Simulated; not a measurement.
# Frequency calculation, with input and output: BSiH3OF2

BSiH3OF2, SMILES FB(F)O[SiH3], computed with B3LYP/6-31G*, RKS.

The geometry was optimised with B3LYP/6-31G*. Figures and captions count atoms from 1; the log counts them from 0 in places.

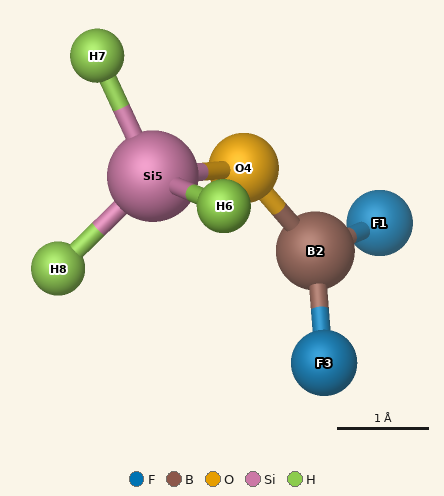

**Figure 1.** The input geometry (ball-and-stick view, seen at a tilt; atoms are numbered from 1 in the order of the input).

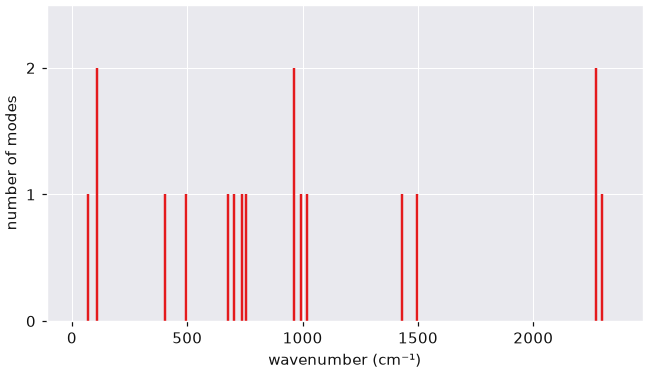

**Figure 2.** Harmonic vibrational wavenumbers from the force constants; neighbouring modes closer than 10 cm⁻¹ are counted in one stick. 18 modes from 69 to 2296 cm⁻¹, none imaginary.

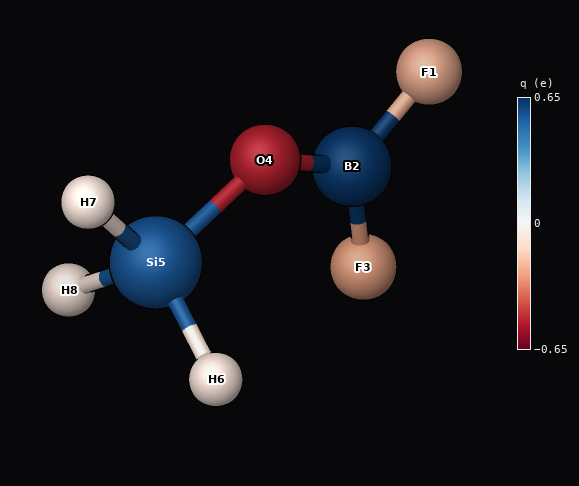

**Figure 3.** Mulliken charges, as the colour of each atom (ball-and-stick view, seen at a tilt; atoms are numbered from 1 in the order of the input; Mulliken charges depend strongly on the basis). By element: F −0.24 to −0.22, B +0.62, O −0.50, Si +0.56 and H −0.07 e.

The input and output of the run follow.

The input
```yaml
crystal:
  periodic: [false, false, false]
  atoms:
    - symbol: F
      position_ang: [1.640489, -1.959510, 1.104493]
    - symbol: B
      position_ang: [0.593755, -1.263029, 0.688748]
    - symbol: F
      position_ang: [-0.620363, -1.770611, 0.910074]
    - symbol: O
      position_ang: [0.763415, -0.081871, 0.064029]
    - symbol: Si
      position_ang: [-0.344133, 1.011189, -0.566298]
    - symbol: H
      position_ang: [-1.237761, 1.512470, 0.507472]
    - symbol: H
      position_ang: [0.446887, 2.127294, -1.131265]
    - symbol: H
      position_ang: [-1.150189, 0.366868, -1.633053]
basis:
  gaussian:
    orbitals: "6-31G*"
hamiltonian:
  xc: {name: B3LYP}
phonons:
  temperatures:
    t_min: 298.15
    t_max: 298.15
    t_step: 1
```

Launched with:
```bash
dft run molecule.yaml --threads 1 --pin off --max-ram 3480MiB --events-out events.jsonl --progress --plain --runs-dir runs
```

Log
```
Functional definition: B3LYP
  name "B3LYP"
  parameter a0 = 0.2
  parameter ax = 0.72
  parameter ac = 0.81
  exchange = (1 - a0 - ax)*slater_x + ax*b88_x + a0*exact_x
  correlation = (1 - ac)*vwn_rpa_c + ac*lyp_c
841 factors; integrals over basis functions are off by at most 4.8e-4 eV
mean field evaluation 1: about -16084.1837 eV, gradient 5.6e1 eV
mean field evaluation 2: about -16076.7559 eV, gradient 8.6e1 eV
mean field evaluation 4: about -16089.0211 eV, gradient 3.4e0 eV
mean field evaluation 8: about -16089.0578 eV, gradient 6.0e-2 eV
mean field -16089.05781781 eV, -591.2619692495 hartree, gradient 3.7e-5 eV, S^2 0.000000; 0 other end points of the search recorded, 0 dependent functions left out
the calculation of the forces begins
reference -16089.05803090 eV, -591.2619770804 hartree; 24, 24 occupied and 61, 61 virtual orbitals, 841 factors
these checks for a lower state are left out or cut short: stability, starts, cluster_reference, orbital_swaps, neighbouring_geometries, increment
841 factors; integrals over basis functions are off by at most 4.8e-4 eV
mean field evaluation 16: about -16089.0378 eV, gradient 1.9e-1 eV
mean field -16089.05772140 eV, -591.2619657064 hartree, gradient 8.7e-7 eV, S^2 0.000000; 0 other end points of the search recorded, 0 dependent functions left out
[... from here on the field's lines of each further geometry are left out, up to the last ...]
the calculation of the forces begins
reference -16089.05799785 eV, -591.2619758658 hartree; 24, 24 occupied and 61, 61 virtual orbitals, 841 factors
these checks for a lower state are left out or cut short: stability, starts, cluster_reference, orbital_swaps, neighbouring_geometries, increment
841 factors; integrals over basis functions are off by at most 4.8e-4 eV
mean field -16089.05778492 eV, -591.2619680409 hartree, gradient 2.4e-6 eV, S^2 0.000000; 0 other end points of the search recorded, 0 dependent functions left out
the calculation of the forces begins
reference -16089.05799803 eV, -591.2619758723 hartree; 24, 24 occupied and 61, 61 virtual orbitals, 841 factors
Total energy: -16089.05803090 eV, -591.2619770804 hartree
Atom 0 at     1.640489    -1.959510     1.104493 Å, force    -0.000038    -0.000040     0.000004 eV/Å
Atom 1 at     0.593755    -1.263029     0.688748 Å, force     0.000106     0.000067    -0.000001 eV/Å
Atom 2 at    -0.620363    -1.770611     0.910074 Å, force    -0.000004     0.000027    -0.000000 eV/Å
Atom 3 at     0.763415    -0.081871     0.064029 Å, force    -0.000001    -0.000027     0.000017 eV/Å
Atom 4 at    -0.344133     1.011189    -0.566298 Å, force    -0.000140    -0.000180     0.000024 eV/Å
Atom 5 at    -1.237761     1.512470     0.507472 Å, force     0.000000     0.000013    -0.000004 eV/Å
Atom 6 at     0.446887     2.127294    -1.131265 Å, force     0.000057     0.000070    -0.000032 eV/Å
Atom 7 at    -1.150189     0.366868    -1.633053 Å, force     0.000020     0.000070    -0.000008 eV/Å
Dipole moment:    -0.172694     0.269866    -0.151466 e Å
Vibrations: 68.84 107.03 109.32 405.33 495.80 674.52 702.38 735.64 754.35 960.40 961.20 991.41 1020.52 1432.03 1497.78 2268.08 2275.23 2296.43 cm⁻¹, zero-point energy 1.100749 eV
```

Key numbers

- outcome: converged
- total energy: −591.261977 hartree
- basis functions: 85
- largest force: 0.000 eV/Å
- zero-point energy: 0.040452 hartree
- dipole moment: 1.70 D
- wavenumbers, lowest and highest: 69 and 2296 cm⁻¹
- hardware: 1 thread of AMD EPYC (Zen 5), 16 GiB of memory available, shared host
- wall time: 45 s
- peak memory: 0.17 GiB
